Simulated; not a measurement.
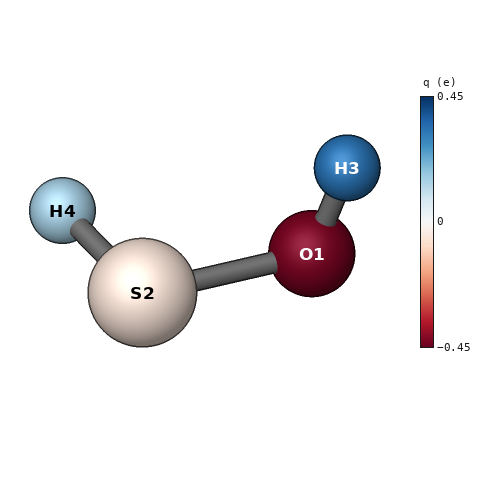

Atoms are coloured by their Mulliken charges. The geometry was computed by an optimisation with PBE0-D4/def2-TZVP. No frequency run is at hand to confirm it as a minimum. Properties computed with RKS PBE0-D4/def2-TZVP.

Give the Mulliken charges atom by atom.

| atom | value (e) |
| --- | --- |
| O1 | −0.43 |
| S2 | −0.06 |
| H3 | 0.33 |
| H4 | 0.15 |

Mulliken values depend strongly on the basis set and can even reverse the polarity of a bond.

Time and hardware: the PBE0-D4/def2-TZVP relaxation behind this (4 atoms in its input) took 4.2 s (wall time) on 2 threads of Arm Neoverse V1. The host was shared, so the time is rough. The program was a development build.
